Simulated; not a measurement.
# Frequency calculation, with input and output: AgBr

The run: frequency calculation of AgBr. Method and program: PBE/def2-SVP, RKS, core potentials def2-SVP.

The geometry was optimised with PBE/def2-SVP. Figures and captions count atoms from 1; the log counts them from 0 in places.

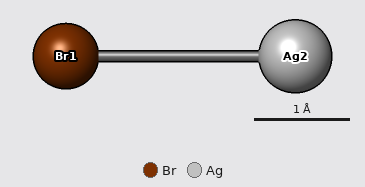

**Figure 1.** The structure as given in the input (ball-and-stick view, seen on its broad side; atoms are numbered from 1 in the order of the input). Sticks mark near contacts. Bond lengths as drawn: Ag–Br 2.42 Å.

**The input**
```yaml
crystal:
  periodic: [false, false, false]
  atoms:
    - {symbol: Br, position_ang: [1.044172, -0.394878, 0.521204]}
    - {symbol: Ag, position_ang: [-1.014672, 0.334678, -0.517104]}
basis:
  gaussian: {orbitals: def2-SVP}
hamiltonian: {xc: pbe}
phonons: {temperatures: {t_min: 298.15, t_max: 298.15, t_step: 1}}
```

Run on 1 thread of Intel Xeon (Granite Rapids), 64 GiB of memory available, shared host.

Launch command:
```bash
dft run molecule.yaml --threads 1 --pin off --max-ram 3480MiB --events-out events.jsonl --progress --plain --runs-dir runs
```

**Output**
```
Functional definition: PBE
  name "PBE"
  parameter kappa = 0.804
  parameter beta = 0.06672455060314922
  exchange = pbe_x(kappa = kappa, mu = beta*pi^2/3)
  correlation = pbe_c(beta = beta)
627 factors; their error is unknown
mean field evaluation 1: about -74026.1865 eV, gradient 2.3e1 eV
mean field evaluation 2: about -74022.1973 eV, gradient 4.4e1 eV
mean field evaluation 4: about -74027.5199 eV, gradient 3.3e0 eV
mean field evaluation 8: about -74027.5562 eV, gradient 1.8e-2 eV
mean field evaluation 16: about -74027.4988 eV, gradient 1.8e-5 eV
mean field -74027.49877619 eV, -2720.4604023841 hartree, gradient 1.8e-5 eV, S^2 0.000000; 0 other end points of the search recorded, 0 dependent functions left out
the calculation of the forces begins
reference -74027.49881278 eV, -2720.4604037287 hartree; 27, 27 occupied and 36, 36 virtual orbitals, 627 factors
these checks for a lower state are left out or cut short: stability, starts, cluster_reference, orbital_swaps, neighbouring_geometries, increment
627 factors; their error is unknown
mean field -74027.49877619 eV, -2720.4604023841 hartree, gradient 8.4e-7 eV, S^2 0.000000; 0 other end points of the search recorded, 0 dependent functions left out
the calculation of the forces begins
reference -74027.49881278 eV, -2720.4604037287 hartree; 27, 27 occupied and 36, 36 virtual orbitals, 627 factors
these checks for a lower state are left out or cut short: stability, starts, cluster_reference, orbital_swaps, neighbouring_geometries, increment
627 factors; their error is unknown
mean field -74027.49877619 eV, -2720.4604023841 hartree, gradient 8.4e-7 eV, S^2 0.000000; 0 other end points of the search recorded, 0 dependent functions left out
the calculation of the forces begins
reference -74027.49881278 eV, -2720.4604037287 hartree; 27, 27 occupied and 36, 36 virtual orbitals, 627 factors
these checks for a lower state are left out or cut short: stability, starts, cluster_reference, orbital_swaps, neighbouring_geometries, increment
627 factors; their error is unknown
mean field evaluation 32: about -74027.4988 eV, gradient 6.0e-2 eV
mean field -74027.49877619 eV, -2720.4604023841 hartree, gradient 8.4e-7 eV, S^2 0.000000; 0 other end points of the search recorded, 0 dependent functions left out
the calculation of the forces begins
reference -74027.49881278 eV, -2720.4604037286 hartree; 27, 27 occupied and 36, 36 virtual orbitals, 627 factors
these checks for a lower state are left out or cut short: stability, starts, cluster_reference, orbital_swaps, neighbouring_geometries, increment
627 factors; their error is unknown
mean field -74027.49877619 eV, -2720.4604023841 hartree, gradient 8.4e-7 eV, S^2 0.000000; 0 other end points of the search recorded, 0 dependent functions left out
the calculation of the forces begins
reference -74027.49881278 eV, -2720.4604037286 hartree; 27, 27 occupied and 36, 36 virtual orbitals, 627 factors
these checks for a lower state are left out or cut short: stability, starts, cluster_reference, orbital_swaps, neighbouring_geometries, increment
627 factors; their error is unknown
mean field -74027.49874639 eV, -2720.4604012891 hartree, gradient 2.2e-6 eV, S^2 0.000000; 0 other end points of the search recorded, 0 dependent functions left out
the calculation of the forces begins
reference -74027.49878299 eV, -2720.4604026339 hartree; 27, 27 occupied and 36, 36 virtual orbitals, 627 factors
these checks for a lower state are left out or cut short: stability, starts, cluster_reference, orbital_swaps, neighbouring_geometries, increment
627 factors; their error is unknown
mean field -74027.49874607 eV, -2720.4604012771 hartree, gradient 2.2e-6 eV, S^2 0.000000; 0 other end points of the search recorded, 0 dependent functions left out
the calculation of the forces begins
reference -74027.49878265 eV, -2720.4604026215 hartree; 27, 27 occupied and 36, 36 virtual orbitals, 627 factors
these checks for a lower state are left out or cut short: stability, starts, cluster_reference, orbital_swaps, neighbouring_geometries, increment
627 factors; their error is unknown
mean field evaluation 64: about -74027.4988 eV, gradient 1.2e-5 eV
mean field -74027.49877619 eV, -2720.4604023841 hartree, gradient 8.4e-7 eV, S^2 0.000000; 0 other end points of the search recorded, 0 dependent functions left out
the calculation of the forces begins
reference -74027.49881278 eV, -2720.4604037286 hartree; 27, 27 occupied and 36, 36 virtual orbitals, 627 factors
these checks for a lower state are left out or cut short: stability, starts, cluster_reference, orbital_swaps, neighbouring_geometries, increment
627 factors; their error is unknown
mean field -74027.49877619 eV, -2720.4604023841 hartree, gradient 8.4e-7 eV, S^2 0.000000; 0 other end points of the search recorded, 0 dependent functions left out
the calculation of the forces begins
reference -74027.49881278 eV, -2720.4604037286 hartree; 27, 27 occupied and 36, 36 virtual orbitals, 627 factors
these checks for a lower state are left out or cut short: stability, starts, cluster_reference, orbital_swaps, neighbouring_geometries, increment
627 factors; their error is unknown
mean field -74027.49877619 eV, -2720.4604023841 hartree, gradient 8.4e-7 eV, S^2 0.000000; 0 other end points of the search recorded, 0 dependent functions left out
the calculation of the forces begins
reference -74027.49881278 eV, -2720.4604037287 hartree; 27, 27 occupied and 36, 36 virtual orbitals, 627 factors
these checks for a lower state are left out or cut short: stability, starts, cluster_reference, orbital_swaps, neighbouring_geometries, increment
627 factors; their error is unknown
mean field -74027.49877619 eV, -2720.4604023841 hartree, gradient 8.4e-7 eV, S^2 0.000000; 0 other end points of the search recorded, 0 dependent functions left out
the calculation of the forces begins
reference -74027.49881278 eV, -2720.4604037287 hartree; 27, 27 occupied and 36, 36 virtual orbitals, 627 factors
these checks for a lower state are left out or cut short: stability, starts, cluster_reference, orbital_swaps, neighbouring_geometries, increment
627 factors; their error is unknown
mean field evaluation 96: about -74027.4987 eV, gradient 2.2e-6 eV
mean field -74027.49874607 eV, -2720.4604012771 hartree, gradient 2.2e-6 eV, S^2 0.000000; 0 other end points of the search recorded, 0 dependent functions left out
the calculation of the forces begins
reference -74027.49878265 eV, -2720.4604026215 hartree; 27, 27 occupied and 36, 36 virtual orbitals, 627 factors
these checks for a lower state are left out or cut short: stability, starts, cluster_reference, orbital_swaps, neighbouring_geometries, increment
627 factors; their error is unknown
mean field -74027.49874639 eV, -2720.4604012891 hartree, gradient 2.2e-6 eV, S^2 0.000000; 0 other end points of the search recorded, 0 dependent functions left out
the calculation of the forces begins
reference -74027.49878299 eV, -2720.4604026339 hartree; 27, 27 occupied and 36, 36 virtual orbitals, 627 factors
Total energy: -74027.49881278 eV, -2720.4604037287 hartree
Atom 0 at     1.044172    -0.394878     0.521204 Å, force     0.000020    -0.000007     0.000010 eV/Å
Atom 1 at    -1.014672     0.334678    -0.517104 Å, force    -0.000020     0.000007    -0.000010 eV/Å
Dipole moment:    -0.783334     0.277576    -0.395048 e Å
Vibrations: 238.32 cm⁻¹, zero-point energy 0.014774 eV
```

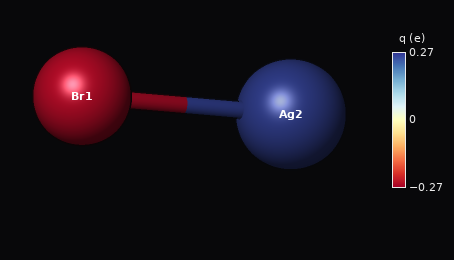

**Figure 2.** Mulliken charges, as the colour of each atom (ball-and-stick view, seen at a tilt; atoms are numbered from 1 in the order of the input). By element: Br −0.26 and Ag +0.26 e.

**Results in brief**

- outcome: converged
- total energy: −2720.460404 hartree
- basis functions: 63
- largest force: 0.000 eV/Å
- zero-point energy: 0.000543 hartree
- dipole moment: 4.42 D
- wavenumbers, lowest and highest: 238 cm⁻¹
- wall time: 6.6 s
- peak memory: 0.11 GiB
